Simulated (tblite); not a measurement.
**Geometry relaxation, with input and output: WH2O4**

WH2O4, SMILES [O]=[W](=[O])([OH])[OH], computed with GFN1-xTB, R-SCC (tblite 0.8.0).

The geometry comes from this level: GFN2-xTB.

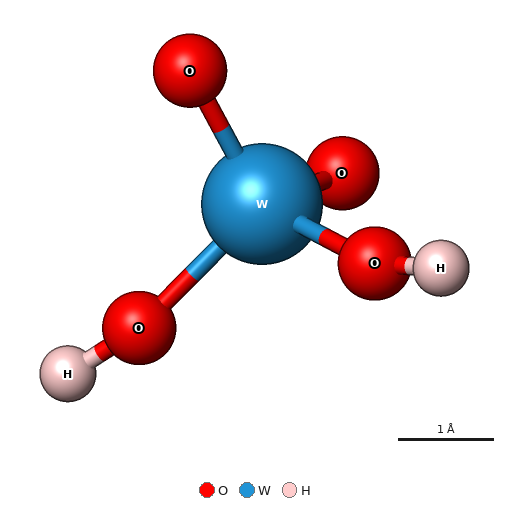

*The starting structure (ball-and-stick view, seen at a tilt). Sticks mark near contacts.*

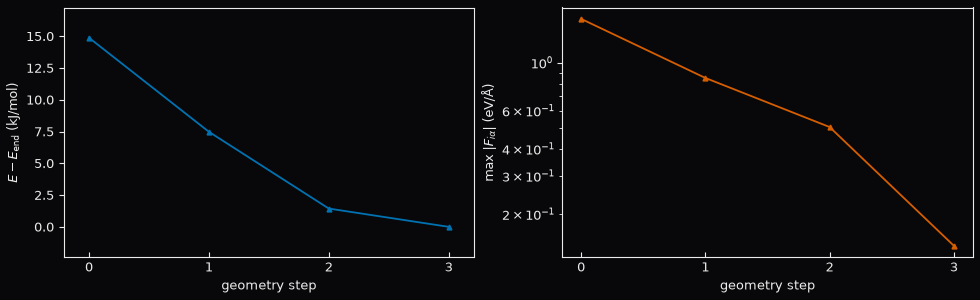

*Progress of the relaxation, step by step (steps are counted from 0).*

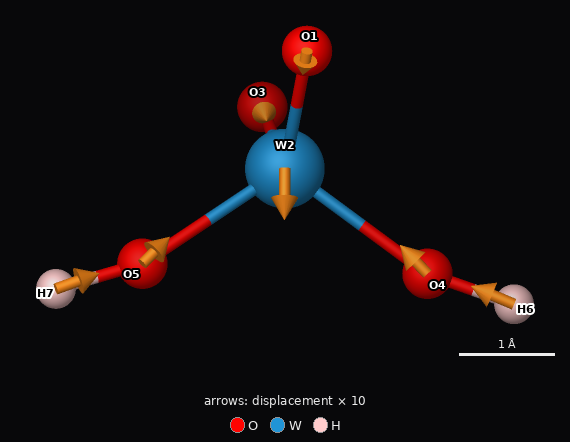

*The starting structure with the displacements as orange arrows, magnified 10 times (ball-and-stick view, seen at a tilt). The two geometries are laid on each other by the best rigid fit.*

The energy falls by 14.9 kJ/mol in 3 geometry steps. The largest force component goes from 1.6 to 0.14 eV/Å. The atom that moves furthest after the best rigid fit is W2 (0.056 Å). Largest moves by element: W 0.056 Å, H 0.050 Å, O 0.043 Å. Among the contacts that change: W2–O4 1.866 → 1.793 Å, O4–H6 0.967 → 0.955 Å. Among the angles that change: O4–W2–O5 109.3° → 112.7°, O1–W2–O3 110.5° → 107.6°, W2–O5–H7 162.7° → 165.4°. (Atoms are counted from 1 in the order of the input.)

The input and output of the run follow.

### The input (run.py)
```python
import json
import numpy as np
from ase import Atoms
from tblite.ase import TBLite
from ase.units import kJ, mol as mol_
from ase.units import Debye
from ase.optimize import LBFGS

atoms = Atoms(
    symbols=["O", "W", "O", "O", "O", "H", "H"],
    positions=[
        [-1.280840, 1.491220, -0.016570],
        [-0.090170, 0.319530, 0.270320],
        [0.677540, 0.603780, 1.754420],
        [-0.886610, -1.367370, 0.295490],
        [1.177580, 0.381940, -1.098280],
        [-1.479270, -2.106820, 0.486010],
        [1.881770, 0.677710, -1.691390],
    ],
)
start = atoms.get_positions()

atoms.calc = TBLite(method="GFN1-xTB", multiplicity=1, verbosity=0)
opt = LBFGS(atoms, trajectory="opt.traj", logfile="-")
done = opt.run(fmax=0.2, steps=400)
print("converged:", done, "after", opt.nsteps, "steps")
print(f"Potential energy: {atoms.get_potential_energy() / (kJ / mol_):.6f} kJ/mol")
print(f"Dipole: {np.linalg.norm(atoms.get_dipole_moment()) / Debye:.4f} D")
for a, q in zip(atoms, atoms.get_charges()):
    print(f"{a.symbol}{a.index + 1} {q:+.4f}")
print("Final positions (angstrom):")
for a in atoms:
    print(f"{a.symbol:<2} {a.x:12.6f} {a.y:12.6f} {a.z:12.6f}")
print(f"largest displacement {np.linalg.norm(atoms.positions - start, axis=1).max():.4f} angstrom")
json.dump(dict(energy=atoms.get_potential_energy(), forces=atoms.get_forces().tolist(), dipole=atoms.get_dipole_moment().tolist(), charges=atoms.get_charges().tolist(),
               symbols=atoms.get_chemical_symbols(), start=start.tolist(), final=atoms.positions.tolist(), success=bool(done)), open("results.json", "w"))
```

Launched with:
```bash
python run.py
```

### What the program printed
```
Step     Time          Energy          fmax
LBFGS:    0 19:05:51     -609.147687        2.131815
LBFGS:    1 19:05:51     -609.224392        0.965177
LBFGS:    2 19:05:51     -609.287030        0.573659
LBFGS:    3 19:05:51     -609.301931        0.176034
converged: True after 3 steps
Potential energy: -58788.699592 kJ/mol
Dipole: 7.5394 D
O1 -0.7744
W2 +2.3267
O3 -0.7749
O4 -0.7648
O5 -0.7648
H6 +0.3761
H7 +0.3761
Final positions (angstrom):
O     -1.258444     1.467913    -0.013468
W     -0.077811     0.277777     0.235059
O      0.664103     0.595936     1.725650
O     -0.874581    -1.326943     0.298430
O      1.151596     0.387416    -1.065084
H     -1.450113    -2.067229     0.478691
H      1.845250     0.665120    -1.659278
largest displacement 0.0560 angstrom
```

### Trajectory as extended XYZ (Å, eV, eV/Å), 4 frames, from step=0 to step=3
```
7
Properties=species:S:1:pos:R:3:forces:R:3 step=0 energy=-609.14769
O    -1.2808    1.4912   -0.0166    0.0656  -0.0258   0.0568
W    -0.0902    0.3195    0.2703    0.4648  -1.5924  -1.3390
O     0.6775    0.6038    1.7544   -0.0625   0.0266  -0.0478
O    -0.8866   -1.3674    0.2955    0.4484   1.1725   0.0487
O     1.1776    0.3819   -1.0983   -0.8117   0.0720   0.9539
H    -1.4793   -2.1068    0.4860    0.3675   0.5063  -0.0904
H     1.8818    0.6777   -1.6914   -0.4720  -0.1592   0.4179
7
Properties=species:S:1:pos:R:3:forces:R:3 step=1 energy=-609.22439
O    -1.2799    1.4909   -0.0158    0.6518  -0.6746   0.1065
W    -0.0835    0.2968    0.2512    0.0259  -0.0318  -0.0284
O     0.6766    0.6042    1.7537   -0.4045  -0.2127  -0.8501
O    -0.8802   -1.3506    0.2962   -0.0275   0.2761   0.0851
O     1.1660    0.3830   -1.0846   -0.1182   0.1472   0.2384
H    -1.4740   -2.0996    0.4847    0.5652   0.7488  -0.1533
H     1.8750    0.6754   -1.6854   -0.6927  -0.2531   0.6019
7
Properties=species:S:1:pos:R:3:forces:R:3 step=2 energy=-609.28703
O    -1.2669    1.4778   -0.0132    0.3606  -0.4403  -0.0339
W    -0.0785    0.2807    0.2377   -0.1278   0.4145   0.3431
O     0.6684    0.6004    1.7372   -0.1707  -0.2124  -0.5048
O    -0.8764   -1.3340    0.2983   -0.0718  -0.0822  -0.0105
O     1.1559    0.3865   -1.0709    0.0847   0.0176  -0.0649
H    -1.4598   -2.0805    0.4809    0.3110   0.4282  -0.0706
H     1.8573    0.6691   -1.6700   -0.3860  -0.1255   0.3417
7
Properties=species:S:1:pos:R:3:forces:R:3 step=3 energy=-609.30193
O    -1.2584    1.4679   -0.0135   -0.0915   0.0052  -0.1431
W    -0.0778    0.2778    0.2351   -0.0314   0.1261   0.1187
O     0.6641    0.5959    1.7256    0.1112  -0.1093   0.0420
O    -0.8746   -1.3269    0.2984    0.0909   0.0181  -0.0986
O     1.1516    0.3874   -1.0651   -0.0685  -0.1171   0.0196
H    -1.4501   -2.0672    0.4787    0.0273   0.0631   0.0179
H     1.8453    0.6651   -1.6593   -0.0380   0.0138   0.0436
```

### Results in brief

```tsv
quantity	value
outcome	converged
total energy	−22.391433 hartree
largest force	0.176 eV/Å
dipole moment	7.54 D
hardware	1 thread of Intel Xeon @ 2.70GHz, 189 GiB of memory available, shared host
wall time	0.94 s
peak memory	0.11 GiB
```

Settings chosen away from the usual ones: fmax. These settings are looser than, or depart from, a standard set-up, so the numbers are not reference values for this system.
